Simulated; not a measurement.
## Geometry relaxation, with input and output: GaN₂H₆Cl

System: GaN₂H₆Cl.
Method: RKS B3LYP-D4/def2-SVP.

The input holds or restrains some coordinates. It belongs to a series of runs on one base structure; here: pulled along the bonds that form and break, towards end B.

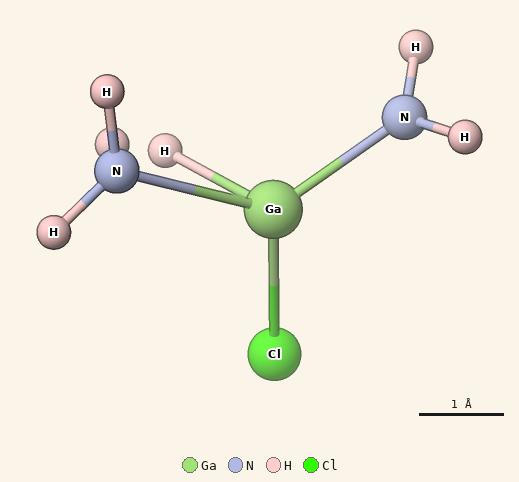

The structure as given in the input (ball-and-stick view, seen at a tilt). Sticks mark near contacts.

### The input
```yaml
crystal:
  periodic: [false, false, false]
  atoms:
    - { symbol: Ga, position_ang: [0.0, 0.0, 0.0] }
    - { symbol: "N", position_ang: [0.0, 0.0, 2.28] }
    - { symbol: H, position_ang: [-0.877, -0.2713, 2.81] }
    - { symbol: H, position_ang: [0.877, 0.2713, 2.81] }
    - { symbol: "N", position_ang: [1.6714, 0.0, -0.965] }
    - { symbol: H, position_ang: [2.138, -0.9179, -1.2168] }
    - { symbol: H, position_ang: [2.1227, 0.9179, -1.2432] }
    - { symbol: Cl, position_ang: [-1.9398, 0.0, -1.12] }
    - { symbol: H, position_ang: [-0.5441, 1.6891, 0.5897] }
    - { symbol: H, position_ang: [-0.4266, 1.3245, 1.5756] }
basis:
  gaussian: { orbitals: def2-SVP }
hamiltonian:
  xc: b3lyp
  dispersion: d4
relax:
  f_tol: 0.15
  max_steps: 25
  restrain:
    - { distance: [0, 8], at: 1.57, k: 30.0 }
    - { distance: [9, 1], at: 1.06, k: 30.0 }
    - { distance: [0, 1], at: 3.13, k: 30.0 }
    - { distance: [9, 8], at: 1.86, k: 30.0 }
```

Run on 4 threads of Arm Neoverse V2, 24 GiB of memory available, shared host.

Launched with:
```bash
dft run input.yaml --threads 4 --pin off --max-ram 5120MiB --backend cpu --events-out ev --progress --plain --runs-dir out
```

### Log
```
The last accepted step is kept in [file] (removed where the run ends without a failure and the disk answers)
Engine: dft, aarch64-unknown-linux-gnu
Functional definition: B3LYP
  parameter a0 = 0.2
  parameter ax = 0.72
  parameter ac = 0.81
  exchange = (1 - a0 - ax)*slater_x + ax*b88_x + a0*exact_x
  correlation = (1 - ac)*vwn_rpa_c + ac*lyp_c
1156 factors; integrals over basis functions are off by at most 2.6e-4 eV
mean field evaluation 1: about -67953.7737 eV, gradient 8.0e1 eV
mean field evaluation 2: about -67900.6196 eV, gradient 1.5e2 eV
mean field evaluation 4: about -67966.3181 eV, gradient 1.1e1 eV
mean field evaluation 8: about -67966.6469 eV, gradient 5.2e-1 eV
mean field evaluation 16: about -67966.6561 eV, gradient 6.9e-5 eV
mean field -67966.65610422 eV, -2497.7285423761 hartree, gradient 6.9e-5 eV, S^2 0.000000; 0 other end points of the search recorded, 0 dependent functions left out
the calculation of the forces begins
reference -67966.65637578 eV, -2497.7285523557 hartree; 34, 34 occupied and 74, 74 virtual orbitals, 1156 factors
relax step   1: F+E_penalty+E_count = -67966.99457934 eV  Δ(F+E_penalty+E_count) = +0.000e0 eV  max|allowed force component| = 1.898e0 eV/Å  E_restraint = 25.58711177 eV  max|allowed force component, restraints' pulls added| = 2.836e1 eV/Å  Δτ_max = 0.0000 Å  (29 SCF iters, accepted)
  distance Ga 0 - H 8 = 1.8700 Å
  distance H 9 - N 1 = 1.5596 Å
  distance Ga 0 - N 1 = 2.2800 Å
  distance H 9 - H 8 = 1.0577 Å
these checks for a lower state are left out or cut short: starts, cluster_reference, orbital_swaps, neighbouring_geometries, increment
1156 factors; integrals over basis functions are off by at most 3.0e-4 eV
mean field -67966.98496041 eV, -2497.7406276180 hartree, gradient 7.5e-5 eV, S^2 0.000000; 0 other end points of the search recorded, 0 dependent functions left out
[... from here on the field's lines of each further geometry are left out, up to the last ...]
relax step   2: F+E_penalty+E_count = -67967.29835815 eV  Δ(F+E_penalty+E_count) = -3.038e-1 eV  max|allowed force component| = 3.986e0 eV/Å  E_restraint = 11.50482523 eV  max|allowed force component, restraints' pulls added| = 1.942e1 eV/Å  Δτ_max = 0.1950 Å  (32 SCF iters, accepted)
relax step   3: F+E_penalty+E_count = -67968.22799491 eV  Δ(F+E_penalty+E_count) = -9.296e-1 eV  max|allowed force component| = 4.045e0 eV/Å  E_restraint = 3.41959914 eV  max|allowed force component, restraints' pulls added| = 9.814e0 eV/Å  Δτ_max = 0.1949 Å  (30 SCF iters, accepted)
relax step   4: F+E_penalty+E_count = -67968.72975448 eV  Δ(F+E_penalty+E_count) = -5.018e-1 eV  max|allowed force component| = 1.911e0 eV/Å  E_restraint = 0.46182158 eV  max|allowed force component, restraints' pulls added| = 3.780e0 eV/Å  Δτ_max = 0.1946 Å  (30 SCF iters, accepted)
relax step   5: F+E_penalty+E_count = -67969.12941115 eV  Δ(F+E_penalty+E_count) = -3.997e-1 eV  max|allowed force component| = 2.396e0 eV/Å  E_restraint = 0.01906883 eV  max|allowed force component, restraints' pulls added| = 1.407e0 eV/Å  Δτ_max = 0.1921 Å  (30 SCF iters, accepted)
relax step   6: F+E_penalty+E_count = -67969.34652997 eV  Δ(F+E_penalty+E_count) = -2.171e-1 eV  max|allowed force component| = 2.108e0 eV/Å  E_restraint = 0.01503356 eV  max|allowed force component, restraints' pulls added| = 1.236e0 eV/Å  Δτ_max = 0.2000 Å  (29 SCF iters, accepted)
relax step   7: F+E_penalty+E_count = -67969.51301097 eV  Δ(F+E_penalty+E_count) = -1.665e-1 eV  max|allowed force component| = 1.208e0 eV/Å  E_restraint = 0.01408176 eV  max|allowed force component, restraints' pulls added| = 5.289e-1 eV/Å  Δτ_max = 0.1706 Å  (29 SCF iters, accepted)
relax step   8: F+E_penalty+E_count = -67969.57793721 eV  Δ(F+E_penalty+E_count) = -6.493e-2 eV  max|allowed force component| = 1.097e0 eV/Å  E_restraint = 0.01138129 eV  max|allowed force component, restraints' pulls added| = 1.097e0 eV/Å  Δτ_max = 0.1942 Å  (29 SCF iters, accepted)
relax step   9: F+E_penalty+E_count = -67969.63534062 eV  Δ(F+E_penalty+E_count) = -5.740e-2 eV  max|allowed force component| = 7.509e-1 eV/Å  E_restraint = 0.01173822 eV  max|allowed force component, restraints' pulls added| = 4.258e-1 eV/Å  Δτ_max = 0.1998 Å  (28 SCF iters, accepted)
relax step  10: F+E_penalty+E_count = -67969.64508457 eV  Δ(F+E_penalty+E_count) = -9.744e-3 eV  max|allowed force component| = 7.065e-1 eV/Å  E_restraint = 0.01189882 eV  max|allowed force component, restraints' pulls added| = 4.196e-1 eV/Å  Δτ_max = 0.0598 Å  (29 SCF iters, accepted)
relax step  11: F+E_penalty+E_count = -67969.63103998 eV  Δ(F+E_penalty+E_count) = +1.404e-2 eV  max|allowed force component| = 8.903e-1 eV/Å  E_restraint = 0.01208891 eV  max|allowed force component, restraints' pulls added| = 8.909e-1 eV/Å  Δτ_max = 0.1922 Å  (29 SCF iters, rejected (line search))
relax step  12: F+E_penalty+E_count = -67969.65237620 eV  Δ(F+E_penalty+E_count) = -7.292e-3 eV  max|allowed force component| = 7.034e-1 eV/Å  E_restraint = 0.01106196 eV  max|allowed force component, restraints' pulls added| = 2.047e-1 eV/Å  Δτ_max = 0.0961 Å  (29 SCF iters, accepted)
the calculation of the forces begins
reference -67969.36772886 eV, -2497.8281927433 hartree; 34, 34 occupied and 74, 74 virtual orbitals, 1156 factors
relax step  13: F+E_penalty+E_count = -67969.65458443 eV  Δ(F+E_penalty+E_count) = -2.208e-3 eV  max|allowed force component| = 6.812e-1 eV/Å  E_restraint = 0.01085335 eV  max|allowed force component, restraints' pulls added| = 4.847e-2 eV/Å  Δτ_max = 0.1000 Å  (29 SCF iters, accepted)
```

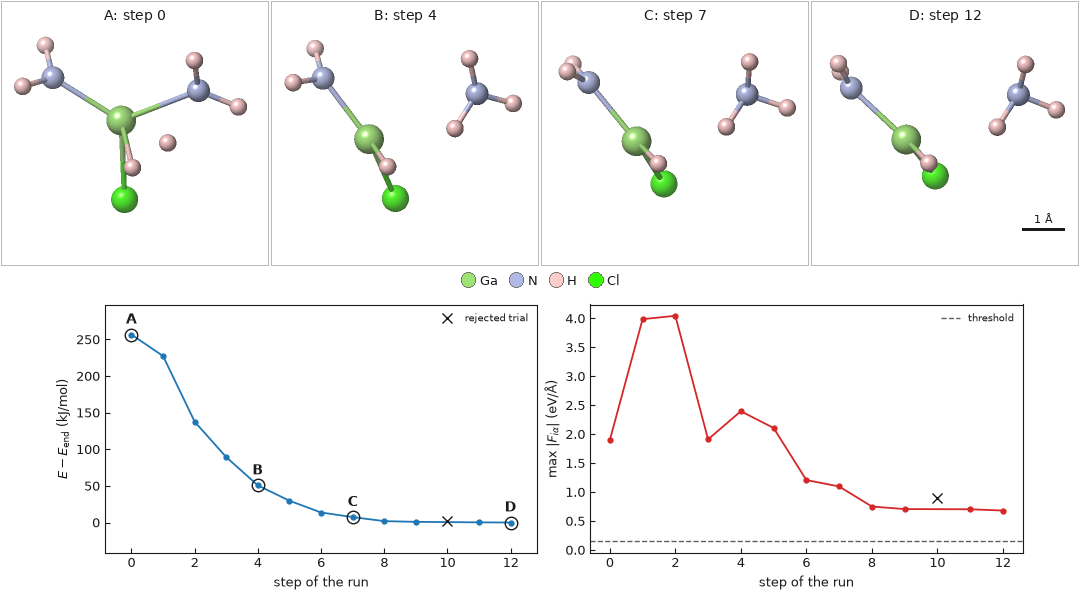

Frames of the restrained relaxation (ball-and-stick view, seen at an oblique angle) above the curves, on which the letters mark them (the first geometry is step 0 here and step 1 in the log).

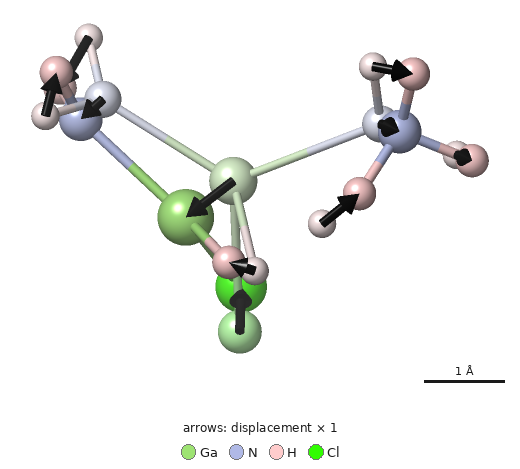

Start (faint) and end (solid) with the displacements as black arrows, at true length (ball-and-stick view, seen at an oblique angle). The two geometries are laid on each other by the best rigid fit. After 12 geometry steps the energy has fallen by 256.7 kJ/mol. The largest force component goes from 1.9 to 0.68 eV/Å. The line search rejected the trial step at point 10 (counted from 0) and went back. The largest moves after the best rigid fit, 0.77 Å, are those of Ga1 and H6. Largest moves by element: H 0.77 Å, Ga 0.77 Å, Cl 0.75 Å, N 0.38 Å. Among the contacts that change: Ga1–N2 2.280 → 3.118 Å, N2–H10 1.560 → 1.040 Å, Ga1–H9 1.870 → 1.566 Å, Ga1–N5 1.930 → 1.809 Å. New bonds form: N2–H10 (1.56 → 1.04 Å). Among the angles that change: Cl8–Ga1–H9 84.6° → 119.3°, H3–N2–H4 120.0° → 107.3°, N5–Ga1–H9 114.2° → 125.3°. (Atoms are counted from 1 in the order of the input.)

```
  distance Ga 0 - H 8 = 1.5665 Å
  distance H 9 - N 1 = 1.0398 Å
  distance Ga 0 - N 1 = 3.1180 Å
  distance H 9 - H 8 = 1.8726 Å
1156 factors; integrals over basis functions are off by at most 7.2e-4 eV
mean field -67969.36744914 eV, -2497.8281824641 hartree, gradient 1.2e-5 eV, S^2 0.000000; 1 other end points of the search recorded, 0 dependent functions left out
the calculation of the forces begins
reference -67969.36772886 eV, -2497.8281927433 hartree; 34, 34 occupied and 74, 74 virtual orbitals, 1156 factors
Total energy: -67969.65486414 eV, -2497.8387447704 hartree
Atom 0 at    -0.004483     0.553827    -0.538135 Å, force    -0.051956     0.016840     0.467517 eV/Å
Atom 1 at    -0.114118     0.155014     2.552353 Å, force    -0.099589     0.589248    -0.598151 eV/Å
Atom 2 at    -0.962782    -0.146645     3.033286 Å, force     0.012018     0.001159    -0.012204 eV/Å
Atom 3 at     0.608003     0.284437     3.261827 Å, force    -0.005780     0.001485     0.009367 eV/Å
Atom 4 at     1.578246     0.143432    -1.313234 Å, force     0.045351    -0.002009    -0.012110 eV/Å
Atom 5 at     1.713419    -0.707193    -1.849651 Å, force    -0.008847    -0.007399     0.009833 eV/Å
Atom 6 at     2.459553     0.536711    -1.000054 Å, force    -0.006745     0.005273    -0.023327 eV/Å
Atom 7 at    -1.681529    -0.675688    -1.166054 Å, force    -0.001771     0.013973    -0.018107 eV/Å
Atom 8 at    -0.262774     1.781115     0.400414 Å, force     0.016880     0.062613    -0.417154 eV/Å
Atom 9 at    -0.311935     1.088591     2.139548 Å, force     0.100438    -0.681182     0.594335 eV/Å
Dipole moment:     0.443817     0.269427     0.498955 e Å
```

### Trajectory as extended XYZ (Å, eV, eV/Å), 13 frames, from step=1 to step=13
```
10
Properties=species:S:1:pos:R:3:forces:R:3 step=1 energy=-67966.99458
Ga    0.0000    0.0000    0.0000    0.6998   1.3274   0.5742
N     0.0000    0.0000    2.2800   -0.8195   1.3932  -1.4191
H    -0.8770   -0.2713    2.8100    1.7738   0.1167  -0.3154
H     0.8770    0.2713    2.8100   -1.4836  -0.9145  -0.4223
N     1.6714    0.0000   -0.9650   -0.5021  -0.3535   0.5023
H     2.1380   -0.9179   -1.2168   -0.5264   1.8982   0.2892
H     2.1227    0.9179   -1.2432   -0.6119  -1.8277   0.3839
Cl   -1.9398    0.0000   -1.1200    0.5542  -0.6795   0.4229
H    -0.5441    1.6891    0.5897    0.3919   0.1500   0.8271
H    -0.4266    1.3245    1.5756    0.5238  -1.1102  -0.8429
10
Properties=species:S:1:pos:R:3:forces:R:3 step=2 energy=-67967.29836
Ga   -0.0140    0.0687   -0.1326    0.5678   2.4927   0.6653
N    -0.0261    0.0746    2.3740   -1.1341   3.0471  -3.9865
H    -0.8745   -0.2744    2.8243    0.7367  -0.0637   0.7477
H     0.8758    0.2668    2.8225   -0.6711  -0.4928   0.5779
N     1.6724   -0.0004   -0.9654   -0.3457  -0.5771   0.3019
H     2.1348   -0.9054   -1.2149   -0.3227   1.4972   0.1207
H     2.1199    0.9049   -1.2414   -0.3889  -1.4058   0.3006
Cl   -1.9436   -0.0060   -1.1231   -0.3567  -1.0660  -0.2475
H    -0.5364    1.6791    0.4521    0.8698  -0.5124   0.1105
H    -0.3866    1.2056    1.7249    1.0449  -2.9193   1.4094
10
Properties=species:S:1:pos:R:3:forces:R:3 step=3 energy=-67968.22799
Ga   -0.0244    0.1567   -0.2757    0.4872   2.6229   0.9552
N    -0.0534    0.1548    2.4509   -0.9304   2.9049  -4.0453
H    -0.8750   -0.2765    2.8428    0.3177  -0.2400   0.9571
H     0.8749    0.2651    2.8382   -0.3046  -0.4011   0.7853
N     1.6729   -0.0066   -0.9652   -0.1685  -0.3282   0.1269
H     2.1327   -0.8925   -1.2153   -0.0813   0.8936  -0.0733
H     2.1176    0.8900   -1.2384   -0.1473  -1.0934   0.2050
Cl   -1.9583   -0.0250   -1.1341   -1.0693  -1.2962  -0.6971
H    -0.5146    1.6556    0.3379    1.0014  -0.4560  -0.1843
H    -0.3508    1.0920    1.8792    0.8951  -2.6065   1.9706
10
Properties=species:S:1:pos:R:3:forces:R:3 step=4 energy=-67968.72975
Ga   -0.0334    0.2730   -0.4315    0.0455   1.6061   0.8913
N    -0.0746    0.2120    2.5317   -0.1684   0.3857  -1.9112
H    -0.8747   -0.2891    2.8813    0.3966  -0.2583   0.7445
H     0.8748    0.2542    2.8702   -0.2630  -0.4450   0.6521
N     1.6776   -0.0098   -0.9676   -0.4591  -0.3342   0.2295
H     2.1316   -0.8790   -1.2232    0.0886   0.2598  -0.2392
H     2.1240    0.8624   -1.2355    0.3822  -0.3015  -0.0455
Cl   -2.0036   -0.0815   -1.1683   -0.7511  -1.1432  -0.5749
H    -0.4643    1.6387    0.2685    0.7231   0.1283  -0.0850
H    -0.3356    1.0327    1.9948    0.0057   0.1023   0.3384
10
Properties=species:S:1:pos:R:3:forces:R:3 step=5 energy=-67969.12941
Ga   -0.0679    0.4240   -0.5439   -0.3288   0.4241   0.6371
N    -0.0753    0.1875    2.5506   -0.5088   1.2880  -2.3963
H    -0.8544   -0.3036    2.9539    0.1975  -0.1312   0.6224
H     0.8565    0.2278    2.9280   -0.0921  -0.2359   0.5672
N     1.6535   -0.0061   -0.9710   -0.4027   0.2854   0.0733
H     2.0782   -0.8833   -1.2480   -0.0717   0.1261  -0.2222
H     2.1754    0.8347   -1.2249    0.2445  -0.4526   0.0511
Cl   -2.0334   -0.2567   -1.2413    0.3674  -0.3970  -0.0350
H    -0.3606    1.7341    0.2824    0.2509   0.1320  -0.3487
H    -0.3506    1.0553    2.0343    0.3438  -1.0388   1.0510
10
Properties=species:S:1:pos:R:3:forces:R:3 step=6 energy=-67969.34653
Ga   -0.0762    0.4450   -0.5626   -0.2876   0.1849   0.4695
N    -0.0701    0.1451    2.5309   -0.2919   0.9153  -2.1083
H    -0.8841   -0.2105    3.0114    0.1460   0.0139   0.5313
H     0.8039    0.2431    3.0278   -0.1349  -0.1039   0.4961
N     1.6372   -0.0032   -0.9977   -0.2820   0.1861  -0.0179
H     2.0042   -0.8484   -1.4304   -0.0925   0.3141  -0.0580
H     2.2232    0.8296   -1.1020    0.1314  -0.5250  -0.0111
Cl   -2.0025   -0.3623   -1.2501    0.4805  -0.1887   0.0503
H    -0.3172    1.7511    0.2813    0.1181   0.0919  -0.3301
H    -0.2969    1.0240    2.0119    0.2130  -0.8885   0.9783
10
Properties=species:S:1:pos:R:3:forces:R:3 step=7 energy=-67969.51301
Ga   -0.0488    0.4981   -0.5523   -0.4114   0.1013   0.5016
N    -0.0969    0.1083    2.5346   -0.3318   0.6904  -1.2079
H    -0.9178   -0.1393    3.0906    0.3180   0.0757   0.1369
H     0.7384    0.2468    3.1000   -0.1808  -0.0630   0.2243
N     1.6107    0.0103   -1.0598    0.3495   0.1286  -0.1883
H     1.9166   -0.8339   -1.5457   -0.1420   0.3884   0.0492
H     2.2540    0.8021   -1.1468    0.0771  -0.5289   0.0044
Cl   -1.8642   -0.4602   -1.2703    0.1249  -0.1392   0.0297
H    -0.2712    1.7766    0.3291    0.0455   0.0904  -0.3410
H    -0.2993    1.0049    2.0410    0.1510  -0.7437   0.7911
10
Properties=species:S:1:pos:R:3:forces:R:3 step=8 energy=-67969.57794
Ga   -0.0588    0.5234   -0.5771    0.0078  -0.0487   0.5191
N    -0.1117    0.1298    2.5121   -0.2198   0.8088  -0.4796
H    -0.9147   -0.1129    3.1025    0.1764   0.0402  -0.1064
H     0.6993    0.2361    3.1283   -0.1155  -0.0519  -0.0511
N     1.5959    0.0195   -1.1261    0.8540   0.6582  -0.1134
H     1.8438   -0.7818   -1.7180   -0.1270   0.5257   0.2841
H     2.3629    0.7265   -1.0272   -0.8120  -1.0974  -0.2018
Cl   -1.8127   -0.5642   -1.2534    0.0780  -0.0468  -0.0201
H    -0.2783    1.7591    0.3646    0.0186   0.1011  -0.4579
H    -0.3042    1.0780    2.1146    0.1395  -0.8893   0.6270
10
Properties=species:S:1:pos:R:3:forces:R:3 step=9 energy=-67969.63534
Ga    0.0039    0.5332   -0.5390   -0.2054  -0.0151   0.4574
N    -0.1946    0.1333    2.5443    0.0121   0.6513  -0.5277
H    -1.0059   -0.0336    3.1449    0.0832   0.0024  -0.0916
H     0.6317    0.1579    3.1462   -0.0889   0.0185  -0.0061
N     1.5995    0.1292   -1.2915    0.4258   0.0214  -0.0396
H     1.7868   -0.7297   -1.8066   -0.0772   0.1750   0.0934
H     2.4618    0.6428   -1.0839   -0.4040  -0.2373  -0.0705
Cl   -1.7157   -0.6743   -1.1180    0.1574   0.0490  -0.0253
H    -0.2450    1.7701    0.3899    0.0585   0.0856  -0.4106
H    -0.3009    1.0847    2.1340    0.0384  -0.7509   0.6206
10
Properties=species:S:1:pos:R:3:forces:R:3 step=10 energy=-67969.64508
Ga    0.0134    0.5510   -0.5269   -0.1308  -0.0434   0.4139
N    -0.1824    0.1367    2.5550   -0.0294   0.6230  -0.6088
H    -0.9994   -0.0731    3.1300   -0.0018  -0.0134  -0.0398
H     0.6198    0.2042    3.1819   -0.0009   0.0210   0.0298
N     1.5881    0.1249   -1.3080    0.4196   0.1047   0.0152
H     1.7575   -0.7370   -1.8219   -0.0918   0.1213   0.0700
H     2.4592    0.6178   -1.0994   -0.2951  -0.1869  -0.0645
Cl   -1.6725   -0.6751   -1.1383    0.0085   0.0117  -0.0113
H    -0.2348    1.7839    0.4069    0.0573   0.0687  -0.4180
H    -0.3274    1.0802    2.1411    0.0644  -0.7065   0.6134
10
Properties=species:S:1:pos:R:3:forces:R:3 step=11 energy=-67969.63104 accepted=F
Ga   -0.0019    0.5357   -0.5316    0.0165   0.0285   0.4278
N    -0.1019    0.1706    2.5648   -0.2884   0.3532   0.3445
H    -1.0099   -0.1544    2.9694    0.8903   0.3691  -0.3237
H     0.5725    0.2840    3.3503   -0.5999  -0.1471  -0.5769
N     1.5754    0.1380   -1.3278    0.2736  -0.0015  -0.0155
H     1.7155   -0.6974   -1.8918   -0.0508   0.0936   0.0898
H     2.4638    0.5519   -1.0433   -0.2524  -0.0924  -0.0742
Cl   -1.6816   -0.6964   -1.1524    0.0146   0.0196   0.0023
H    -0.2473    1.7624    0.4103   -0.0038   0.0594  -0.4247
H    -0.2630    1.1193    2.1724    0.0005  -0.6823   0.5506
10
Properties=species:S:1:pos:R:3:forces:R:3 step=12 energy=-67969.65238
Ga    0.0054    0.5480   -0.5285   -0.0241   0.0142   0.4137
N    -0.1397    0.1465    2.5590   -0.1087   0.6079  -0.5612
H    -0.9730   -0.1418    3.0759    0.0503   0.0108  -0.0380
H     0.6102    0.2801    3.2401   -0.0463  -0.0043  -0.0199
N     1.5853    0.1177   -1.2994    0.2047   0.0535  -0.0017
H     1.7387   -0.7362   -1.8283   -0.0478   0.0713   0.0375
H     2.4591    0.5940   -1.0820   -0.1678  -0.1111  -0.0271
Cl   -1.6879   -0.6526   -1.1676    0.0063  -0.0012   0.0059
H    -0.2330    1.7801    0.4090    0.0235   0.0624  -0.4184
H    -0.3436    1.0778    2.1420    0.1100  -0.7034   0.6091
10
Properties=species:S:1:pos:R:3:forces:R:3 step=13 energy=-67969.65458
Ga   -0.0045    0.5538   -0.5381   -0.0520   0.0168   0.4675
N    -0.1141    0.1550    2.5524   -0.0996   0.5892  -0.5982
H    -0.9628   -0.1466    3.0333    0.0120   0.0012  -0.0122
H     0.6080    0.2844    3.2618   -0.0058   0.0015   0.0094
N     1.5782    0.1434   -1.3132    0.0454  -0.0020  -0.0121
H     1.7134   -0.7072   -1.8497   -0.0088  -0.0074   0.0098
H     2.4596    0.5367   -1.0001   -0.0067   0.0053  -0.0233
Cl   -1.6815   -0.6757   -1.1661   -0.0018   0.0140  -0.0181
H    -0.2628    1.7811    0.4004    0.0169   0.0626  -0.4172
H    -0.3119    1.0886    2.1395    0.1004  -0.6812   0.5943
```

### Key numbers

| quantity | value |
| --- | --- |
| outcome | converged under the restraints of the input |
| total energy | −67969.6549 eV |
| mean-field energy | −67969.3677 eV |
| largest force (length of the vector) at the end, held atoms and coordinates included | 0.910 eV/Å |
| wall time | 23 s (CPU time 84 s) |
| peak memory | 0.26 GiB |
